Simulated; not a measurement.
## Electronic structure of C2H4FNSi (SMILES FC1=N[SiH2]C1) in real space

Input

```
crystal:
  periodic: [false, false, false]
  atoms:
    - {symbol: F, position_ang: [1.531090, -1.747784, 0.691667]}
    - {symbol: C, position_ang: [0.840575, -0.760029, 0.133343]}
    - {symbol: N, position_ang: [1.197753, -0.177164, -0.931596]}
    - {symbol: Si, position_ang: [-0.261065, 0.832500, -0.778196]}
    - {symbol: C, position_ang: [-0.438098, -0.267512, 0.753784]}
    - {symbol: H, position_ang: [0.008925, 2.271886, -0.551487]}
    - {symbol: H, position_ang: [-1.253122, 0.647615, -1.863437]}
    - {symbol: H, position_ang: [-1.230165, -1.016367, 0.785144]}
    - {symbol: H, position_ang: [-0.307493, 0.170655, 1.743779]}
basis:
  gaussian: {orbitals: def2-TZVPP}
hamiltonian: {xc: pbe0, dispersion: d4}
output: {orbitals: {seedname: orbitals}}
```

Command:

```sh
dft run in.yaml --threads 2 --pin off --events-out ev --progress --plain --max-ram 4352MiB
```

Geometry: PBE0-D4/def2-TZVP.

All numbers below come from RKS PBE0-D4/def2-TZVPP.

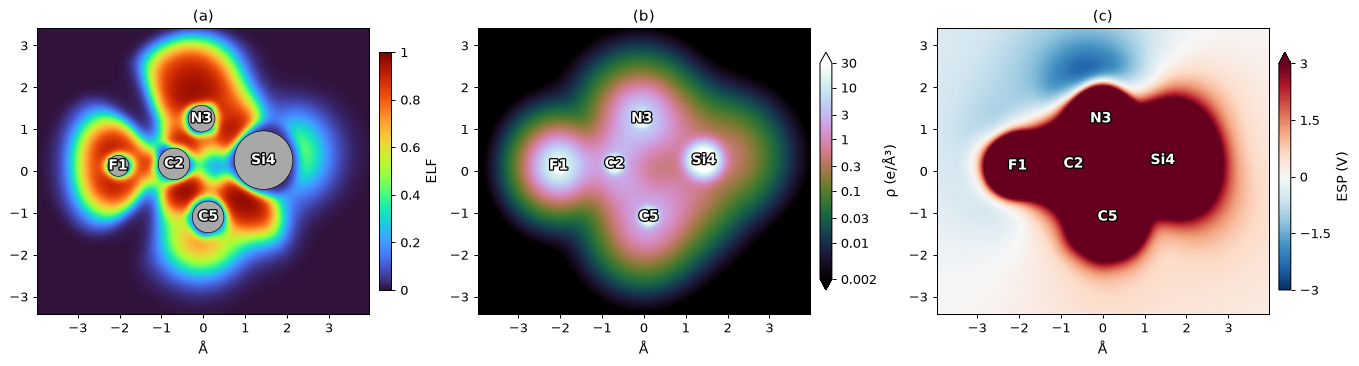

Figure 1. (a) electron localisation function; (b) total electron density; (c) electrostatic potential on the plane of atoms C2, N3 and Si4. Grey discs cover the atomic cores in the ELF map.

Q: What does the map show?

A:
- The section cuts through F, C, N and Si sites.
- C–N (1.27 Å): ρ at the midpoint is about 3 e/Å³; the ELF peaks at about 0.90 between the atoms: a multiple bond.
- C–F (1.33 Å): the density is about 2.4 e/Å³ at the midpoint; the ELF peaks at about 0.85 between the atoms (a polar covalent bond).
- C–C (1.50 Å): ρ at the midpoint is about 1.7 e/Å³; the ELF peaks at about 0.95 between the atoms (a shared electron pair).
- Si–N (1.78 Å): ρ at the midpoint is about 1.1 e/Å³; the ELF peaks at about 0.90 between the atoms; a shared but strongly polarised pair.
- C–Si (1.89 Å): ρ at the midpoint is about 0.9 e/Å³; the ELF peaks at about 0.95 between the atoms; a covalent bond.
- The ELF also peaks beside F1 and N3, away from the bonds: lone-pair regions.
- In this plane, outside the dense part of the molecule, the potential is most negative (−2.4 V) near N3.

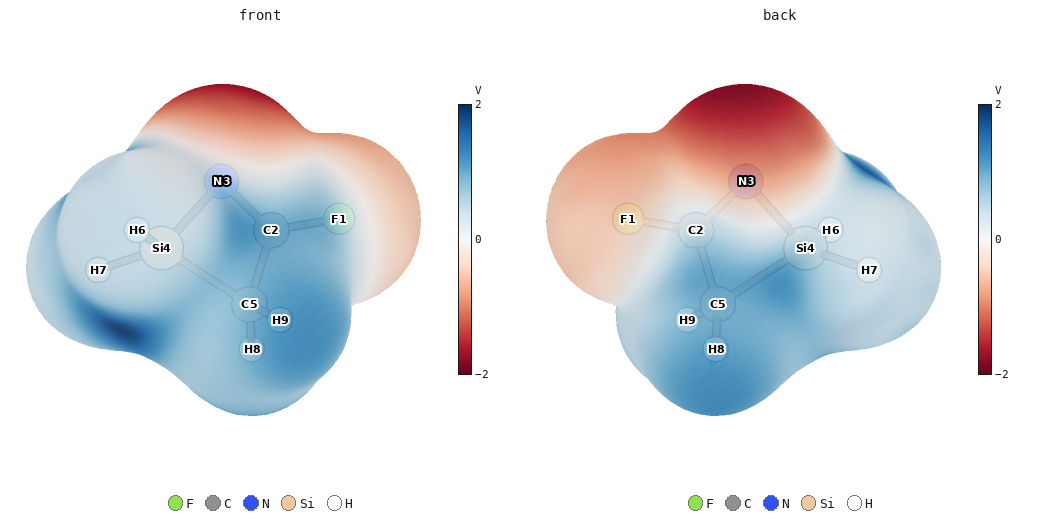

Figure 2. The electrostatic potential painted on the density surface at 0.002 e/bohr³, seen from the front and from behind; the colour scale runs from red (negative) to blue (positive).

Q: Describe the electrostatic potential map.

A: The most negative region (about −1.8 V) lies over N3, the most positive (about +1.8 V) over Si4. N3 is a likely acceptor of a hydrogen bond.

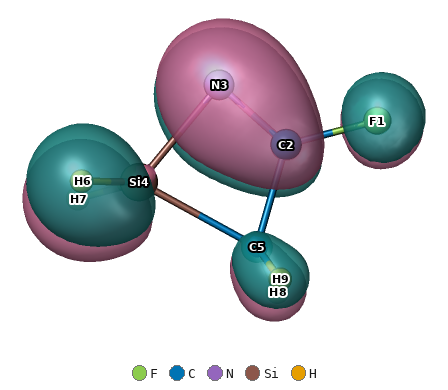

Figure 3. The HOMO−1 at ±0.1 Å⁻³ᐟ² (teal and pink are the two phases), seen at a tilt.

Q: What is the character of this orbital?

A: By Hirshfeld shares it lies mainly on N3 (about 35 %), C2 (about 20 %), Si4 (about 15 %), F1 (about 10 %), H6 (about 5 %) and H7 (about 5 %). Its energy is −8.98 eV.

The PBE0-D4/def2-TZVPP single point behind this (9 atoms in its input) took 3.7 s of wall time on 2 threads of Arm Neoverse V1. The host was shared, and the program was a development build.
